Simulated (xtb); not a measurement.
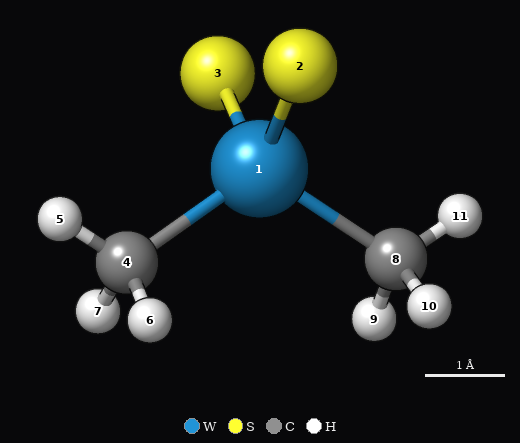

Figure 1. The structure (ball-and-stick view, seen at a tilt; atoms are numbered from 1 in the order of the input). Sticks mark near contacts.

**C₂H₆S₂W: property calculation**

- system: C₂H₆S₂W, SMILES [CH3][W]([CH3])(=[S])=[S]
- method: GFN2-xTB, ALPB solvent methanol (xtb 6.7.1)

### Input file (geom.xyz)
```
11
WS2Me2
W      0.63858     0.00106     0.41349
S      0.68616    -0.00392     2.56725
S      2.68172    -0.03203    -0.30280
C     -0.35189     1.81675    -0.23410
H      0.06981     2.72988     0.14193
H     -1.42932     1.77926    -0.02028
H     -0.26514     1.88777    -1.40291
C     -0.31623    -1.81913    -0.26542
H     -0.44599    -1.78552    -1.38052
H     -1.40056    -1.93413     0.18206
H      0.14590    -2.70018     0.01926
```

Hardware: 1 thread of Arm Neoverse N1, 54 GiB of memory available, shared host.

Launched with:
```bash
xtb geom.xyz --dipole --norestart --vfukui --gfn 2 --alpb methanol reference -u 0 > out.txt 2> xtb.err
```

### Output
```
* xtb version 6.7.1
   ID    Z sym.   atoms
    1   74 W      1
    2   16 S      2, 3
    3    6 C      4, 8
    4    1 H      5-7, 9-11

           -------------------------------------------------
          |                Calculation Setup                |
           -------------------------------------------------

          program call               : xtb geom.xyz --dipole --norestart --vfukui --gfn 2 --alpb methanol reference -u 0
          coordinate file            : geom.xyz
          omp threads                :                     1

           -------------------------------------------------
          |                 G F N 2 - x T B                 |
           -------------------------------------------------

      * Hamiltonian:
        H0-scaling (s, p, d)           1.850000    2.230000    2.230000
        zeta-weighting                 0.500000
      * Dispersion:
        s8                             2.700000
        a1                             0.520000
        a2                             5.000000
        s9                             5.000000
      * Repulsion:
        kExp                           1.500000    1.000000
        rExp                           1.000000
      * Coulomb:
        alpha                          2.000000
        third order                    shell-resolved
        anisotropic                    true
        a3                             3.000000
        a5                             4.000000
        cn-shift                       1.200000
        cn-exp                         4.000000
        max-rad                        5.000000

      * Solvation model:               ALPB
        Solvent                        methanol
        Parameter file                 internal GFN2-xTB/ALPB
        Dielectric constant                3.2700E+01
        Reference state                gsolv=reference [X=1]
        Free energy shift                  4.4497E-03 Eh       2.7922E+00 kcal/mol
        Temperature                        2.9815E+02 K
        Density                            7.9200E-01 kg/L
        Solvent mass                       3.2040E+01 g/mol
        Interaction kernel             P16
        Born radius scaling (c1)           1.6600E+00
        Born radii integrator          GBOBC
        Born offset                        0.0000E+00 a0       0.0000E+00 AA
        H-bond correction              true
        Ion screening                  false
        Surface tension                    1.0000E-05 Eh       1.5569E+01 dyn/cm
        Grid points                               230 per atom

          ...................................................
          :                      SETUP                      :
          :.................................................:
          :  # basis functions                  44          :
          :  # atomic orbitals                  41          :
          :  # shells                           19          :
          :  # electrons                        32          :
          :  max. iterations                   250          :
          :  Hamiltonian                  GFN2-xTB          :
          :  restarted?                      false          :
          :  GBSA solvation                   true          :
          :  PC potential                    false          :
          :  electronic temp.          300.0000000     K    :
          :  accuracy                    1.0000000          :
          :  -> integral cutoff          0.2500000E+02      :
          :  -> integral neglect         0.1000000E-07      :
          :  -> SCF convergence          0.1000000E-05 Eh   :
          :  -> wf. convergence          0.1000000E-03 e    :
          :  Broyden damping             0.4000000          :
          :  net charge                          0          :
          :  unpaired electrons                  0          :
          ...................................................

 iter      E             dE          RMSdq      gap      omega  full diag
   1     -6.6369509 -0.663695E+01  0.222E+01    0.36       0.0  T
   2     -5.0197731  0.161718E+01  0.256E+01   10.21       1.0  T
   3    -12.6609316 -0.764116E+01  0.159E+01    4.93       1.0  T
   4    -14.8464390 -0.218551E+01  0.110E+01    3.37       1.0  T
   5    -15.1683430 -0.321904E+00  0.103E+01    3.25       1.0  T
   6    -15.0442037  0.124139E+00  0.971E+00    3.44       1.0  T
   7    -15.4970579 -0.452854E+00  0.811E+00    3.02       1.0  T
   8    -16.4635748 -0.966517E+00  0.191E+00    1.63       1.0  T
   9    -16.4669508 -0.337607E-02  0.135E+00    1.53       1.0  T
  10    -16.4680456 -0.109481E-02  0.120E+00    1.55       1.0  T
  11    -16.3955215  0.725241E-01  0.326E+00    1.38       1.0  T
  12    -16.4159420 -0.204205E-01  0.206E+00    1.35       1.0  T
  13    -16.3706290  0.453130E-01  0.280E+00    1.28       1.0  T
  14    -16.4672273 -0.965983E-01  0.604E-01    1.69       1.0  T
  15    -16.4541515  0.130758E-01  0.105E+00    1.78       1.0  T
  16    -16.4672614 -0.131099E-01  0.470E-01    1.70       1.0  T
  17    -16.4704052 -0.314385E-02  0.130E-01    1.65       1.0  T
  18    -16.4706824 -0.277183E-03  0.201E-02    1.64       1.5  T
  19    -16.4706693  0.131372E-04  0.359E-02    1.63       1.0  T
  20    -16.4706850 -0.157530E-04  0.347E-03    1.64       8.7  T
  21    -16.4706850  0.381603E-07  0.382E-03    1.64       7.9  T
  22    -16.4706850 -0.597068E-07  0.211E-03    1.64      14.3  T
  23    -16.4706851 -0.325635E-07  0.122E-03    1.64      24.8  T
  24    -16.4706851 -0.144584E-07  0.330E-04    1.64      91.5  T
  25    -16.4706851 -0.100021E-08  0.102E-04    1.64     294.3  T

   *** convergence criteria satisfied after 25 iterations ***

         #    Occupation            Energy/Eh            Energy/eV
      -------------------------------------------------------------
         1        2.0000           -0.7403116             -20.1449
       ...           ...                  ...                  ...
        10        2.0000           -0.4159694             -11.3191
        11        2.0000           -0.4153159             -11.3013
        12        2.0000           -0.4110483             -11.1852
        13        2.0000           -0.4067913             -11.0694
        14        2.0000           -0.4034974             -10.9797
        15        2.0000           -0.4005969             -10.9008
        16        2.0000           -0.3855788             -10.4921 (HOMO)
        17                         -0.3254331              -8.8555 (LUMO)
        18                         -0.3099544              -8.4343
        19                         -0.2665651              -7.2536
        20                         -0.2463238              -6.7028
        21                         -0.2435314              -6.6268
       ...                                ...                  ...
        41                          1.2630669              34.3698
      -------------------------------------------------------------
                  HL-Gap            0.0601457 Eh            1.6366 eV
             Fermi-level           -0.3555060 Eh           -9.6738 eV

 SCC (total)                   0 d,  0 h,  0 min,  0.019 sec
 SCC setup                      ...        0 min,  0.000 sec (  1.564%)
 Dispersion                     ...        0 min,  0.000 sec (  0.305%)
 classical contributions        ...        0 min,  0.000 sec (  0.064%)
 integral evaluation            ...        0 min,  0.002 sec (  9.268%)
 iterations                     ...        0 min,  0.014 sec ( 69.844%)
 molecular gradient             ...        0 min,  0.004 sec ( 18.258%)
 printout                       ...        0 min,  0.000 sec (  0.605%)

         :::::::::::::::::::::::::::::::::::::::::::::::::::::
         ::                     SUMMARY                     ::
         :::::::::::::::::::::::::::::::::::::::::::::::::::::
         :: total energy             -16.326678569657 Eh    ::
         :: w/o Gsasa/hb/shift       -16.318751223530 Eh    ::
         :: gradient norm              0.101503569550 Eh/a0 ::
         :: HOMO-LUMO gap              1.636647230756 eV    ::
         ::.................................................::
         :: SCC energy               -16.470653116590 Eh    ::
         :: -> isotropic ES            0.007469693019 Eh    ::
         :: -> anisotropic ES          0.000821033390 Eh    ::
         :: -> anisotropic XC          0.005091817749 Eh    ::
         :: -> dispersion             -0.009032847596 Eh    ::
         :: -> Gsolv                  -0.014654624113 Eh    ::
         ::    -> Gelec               -0.006727277986 Eh    ::
         ::    -> Gsasa               -0.011164344296 Eh    ::
         ::    -> Ghb                 -0.001212674977 Eh    ::
         ::    -> Gshift               0.004449673147 Eh    ::
         :: repulsion energy           0.143974546933 Eh    ::
         :: add. restraining           0.000000000000 Eh    ::
         :: total charge              -0.000000000000 e     ::
         :::::::::::::::::::::::::::::::::::::::::::::::::::::

Fukui index Calculation

Run single point for reduced species

 iter      E             dE          RMSdq      gap      omega  full diag
   1    -16.6390325 -0.166390E+02  0.574E+00    0.42       0.0  T
   2    -15.2464129  0.139262E+01  0.240E+01    1.89       1.0  T
   3    -16.6466009 -0.140019E+01  0.378E+00    0.01       1.0  T
   4    -16.7230099 -0.764090E-01  0.422E+00    0.16       1.0  T
   5    -16.7077322  0.152777E-01  0.305E+00    0.18       1.0  T
   6    -16.6770957  0.306365E-01  0.504E+00    0.27       1.0  T
   7    -16.6821807 -0.508501E-02  0.451E+00    0.27       1.0  T
   8    -16.6897627 -0.758204E-02  0.389E+00    0.27       1.0  T
   9    -16.7349777 -0.452150E-01  0.305E+00    0.20       1.0  T
  10    -16.7615172 -0.265394E-01  0.180E+00    0.13       1.0  T
  11    -16.7662722 -0.475502E-02  0.125E+00    0.11       1.0  T
  12    -16.7683660 -0.209383E-02  0.961E-01    0.10       1.0  T
  13    -16.7743687 -0.600274E-02  0.237E-01    0.08       1.0  T
  14    -16.7743850 -0.162487E-04  0.297E-01    0.07       1.0  T
  15    -16.7741347  0.250320E-03  0.526E-01    0.09       1.0  T
  16    -16.7744585 -0.323774E-03  0.280E-01    0.09       1.0  T
  17    -16.7744586 -0.125943E-06  0.297E-01    0.09       1.0  T
  18    -16.7746212 -0.162623E-03  0.817E-03    0.08       3.7  T
  19    -16.7746185  0.272120E-05  0.417E-02    0.08       1.0  T
  20    -16.7746214 -0.294484E-05  0.610E-03    0.08       4.9  T
  21    -16.7746215 -0.619786E-07  0.910E-04    0.08      33.1  T
  22    -16.7746215 -0.123534E-08  0.380E-04    0.08      79.4  T
     SCC iter.                  ...        0 min,  0.011 sec
     gradient                   ...        0 min,  0.003 sec

Run single point for oxidized species

 iter      E             dE          RMSdq      gap      omega  full diag
   1    -16.0361297 -0.160361E+02  0.381E+00    1.64       0.0  T
   2    -15.9990257  0.371040E-01  0.484E+00    2.21       1.0  T
   3    -15.9760904  0.229354E-01  0.619E+00    1.89       1.0  T
   4    -16.0120904 -0.360000E-01  0.550E+00    2.14       1.0  T
   5    -16.0505746 -0.384842E-01  0.701E-01    2.18       1.0  T
   6    -16.0472349  0.333973E-02  0.117E+00    2.18       1.0  T
   7    -16.0429351  0.429986E-02  0.143E+00    2.07       1.0  T
   8    -16.0366065  0.632854E-02  0.146E+00    2.28       1.0  T
   9    -16.0446027 -0.799621E-02  0.153E+00    2.21       1.0  T
  10    -16.0458141 -0.121140E-02  0.146E+00    2.20       1.0  T
  11    -16.0387899  0.702423E-02  0.120E+00    2.30       1.0  T
  12    -16.0414266 -0.263672E-02  0.126E+00    2.29       1.0  T
  13    -16.0456419 -0.421524E-02  0.105E+00    2.29       1.0  T
  14    -16.0467346 -0.109270E-02  0.923E-01    2.29       1.0  T
  15    -16.0486971 -0.196258E-02  0.667E-01    2.31       1.0  T
  16    -16.0494517 -0.754587E-03  0.565E-01    2.32       1.0  T
  17    -16.0500885 -0.636755E-03  0.569E-01    2.33       1.0  T
  18    -16.0517964 -0.170787E-02  0.338E-01    2.32       1.0  T
  19    -16.0523767 -0.580389E-03  0.250E-01    2.32       1.0  T
  20    -16.0526496 -0.272855E-03  0.272E-01    2.33       1.0  T
  21    -16.0529797 -0.330060E-03  0.802E-02    2.32       1.0  T
  22    -16.0530067 -0.270040E-04  0.202E-02    2.32       1.5  T
  23    -16.0530080 -0.134085E-05  0.187E-02    2.32       1.6  T
  24    -16.0530094 -0.135069E-05  0.150E-03    2.32      20.1  T
  25    -16.0530093  0.885843E-08  0.205E-03    2.32      14.7  T
  26    -16.0530093 -0.530127E-08  0.163E-03    2.32      18.5  T
  27    -16.0530094 -0.902342E-08  0.299E-04    2.32     100.9  T
  28    -16.0530094 -0.350084E-09  0.428E-05    2.32     705.0  T
     SCC iter.                  ...        0 min,  0.014 sec
     gradient                   ...        0 min,  0.003 sec

Fukui functions:
     #        f(+)     f(-)     f(0)
     1W       0.393    0.185    0.289
     2S       0.153    0.253    0.203
     3S       0.155    0.262    0.208
     4C      -0.063   -0.032   -0.048
     5H       0.065    0.055    0.060
     6H       0.071    0.061    0.066
     7H       0.075    0.072    0.074
     8C      -0.063   -0.036   -0.050
     9H       0.073    0.062    0.067
    10H       0.077    0.068    0.073
    11H       0.063    0.051    0.057

           -------------------------------------------------
          |                Property Printout                |
           -------------------------------------------------

    * Orbital Energies and Occupations

         #    Occupation            Energy/Eh            Energy/eV
      -------------------------------------------------------------
         1        2.0000           -0.7403116             -20.1449
       ...           ...                  ...                  ...
         4        2.0000           -0.6206212             -16.8880
         5        2.0000           -0.4938721             -13.4389
         6        2.0000           -0.4895213             -13.3206
         7        2.0000           -0.4818824             -13.1127
         8        2.0000           -0.4780171             -13.0075
         9        2.0000           -0.4746140             -12.9149
        10        2.0000           -0.4159694             -11.3191
        11        2.0000           -0.4153159             -11.3013
        12        2.0000           -0.4110483             -11.1852
        13        2.0000           -0.4067913             -11.0694
        14        2.0000           -0.4034974             -10.9797
        15        2.0000           -0.4005969             -10.9008
        16        2.0000           -0.3855788             -10.4921 (HOMO)
        17                         -0.3254331              -8.8555 (LUMO)
        18                         -0.3099544              -8.4343
        19                         -0.2665651              -7.2536
        20                         -0.2463238              -6.7028
        21                         -0.2435314              -6.6268
        22                         -0.0040820              -0.1111
        23                         -0.0036241              -0.0986
        24                         -0.0028315              -0.0770
        25                         -0.0026955              -0.0733
        26                          0.0025825               0.0703
        27                          0.0070390               0.1915
       ...                                ...                  ...
        41                          1.2630669              34.3698
      -------------------------------------------------------------
                  HL-Gap            0.0601457 Eh            1.6366 eV
             Fermi-level           -0.3555060 Eh           -9.6738 eV

     #   Z          covCN         q      C6AA      α(0)
     1  74          3.748     0.476   468.777    47.753
     2  16          0.949    -0.308   152.359    20.878
     3  16          0.949    -0.320   152.941    20.917
     4   6          3.677    -0.198    24.656     7.113
     5   1          0.926     0.095     1.834     2.117
     6   1          0.924     0.098     1.799     2.098
     7   1          0.902     0.079     1.990     2.207
     8   6          3.674    -0.198    24.674     7.118
     9   1          0.919     0.095     1.828     2.115
    10   1          0.900     0.078     2.000     2.213
    11   1          0.929     0.102     1.767     2.079

 Mol. C6AA /au·bohr⁶  :       4104.377630
 Mol. C8AA /au·bohr⁸  :     276958.362546
 Mol. α(0) /au        :        116.607308

Wiberg/Mayer (AO) data.
largest (>0.10) Wiberg bond orders for each atom

 ---------------------------------------------------------------------------
     #   Z sym  total        # sym  WBO       # sym  WBO       # sym  WBO
 ---------------------------------------------------------------------------
     1  74      7.282 --     2      2.296     3      2.278     8      1.109
                             4      1.106
     2  16      2.594 --     1      2.296     3      0.148
     3  16      2.579 --     1      2.278     2      0.148
     4   6      3.932 --     1      1.106     5      0.912     6      0.887
                             7      0.884
     5   1      0.990 --     4      0.912
     6   1      0.990 --     4      0.887
     7   1      0.994 --     4      0.884
     8   6      3.934 --     1      1.109    11      0.912    10      0.888
                             9      0.882
     9   1      0.991 --     8      0.882
    10   1      0.994 --     8      0.888
    11   1      0.989 --     8      0.912
 ---------------------------------------------------------------------------

Topologies differ in total number of bonds
Writing topology from bond orders to xtbtopo.mol

molecular dipole:
                 x           y           z       tot (Debye)
 q only:       -1.751      -0.001      -1.157
   full:       -2.240       0.016      -1.543       6.913
molecular quadrupole (traceless):
                xx          xy          yy          xz          yz          zz
 q only:       -6.262       0.093      11.135      -0.625       0.075      -4.873
  q+dip:       -7.457       0.379      13.820      -0.361      -0.104      -6.363
   full:       -7.552       0.340      13.874      -0.587      -0.065      -6.321

           -------------------------------------------------
          | TOTAL ENERGY              -16.326678569657 Eh   |
          | GRADIENT NORM               0.101503569550 Eh/α |
          | HOMO-LUMO GAP               1.636647230756 eV   |
           -------------------------------------------------

------------------------------------------------------------------------
------------------------------------------------------------------------
 total:
 *  cpu-time:     0 d,  0 h,  0 min,  0.067 sec
 * ratio c/w:     0.999 speedup
 SCF:
 *  cpu-time:     0 d,  0 h,  0 min,  0.019 sec
 * ratio c/w:     0.999 speedup
```

### Standard error
```
normal termination of xtb
```

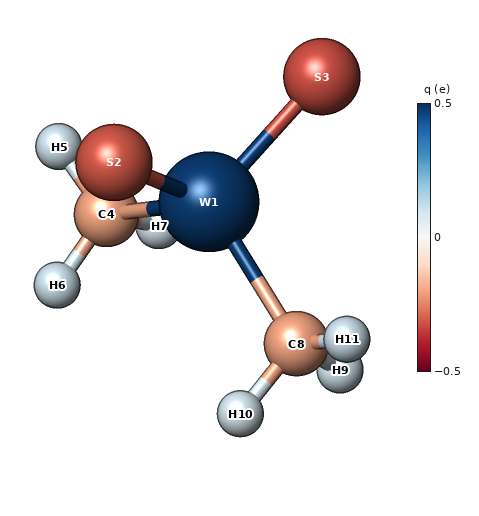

Figure 2. Mulliken charges, as the colour of each atom (ball-and-stick view, seen at a tilt; atoms are numbered from 1 in the order of the input). By element: W +0.48, S −0.32 to −0.31, C −0.20 and H +0.08 to +0.10 e.

### Summary

- outcome: converged
- electrons treated: 32
- total energy: −16.326679 hartree
- dispersion energy: −0.009033 hartree
- solvation energy: −0.014655 hartree
- basis functions: 44
- HOMO: −10.49 eV
- LUMO: −8.86 eV
- dipole moment: 6.91 D
- peak memory: 0.073 GiB
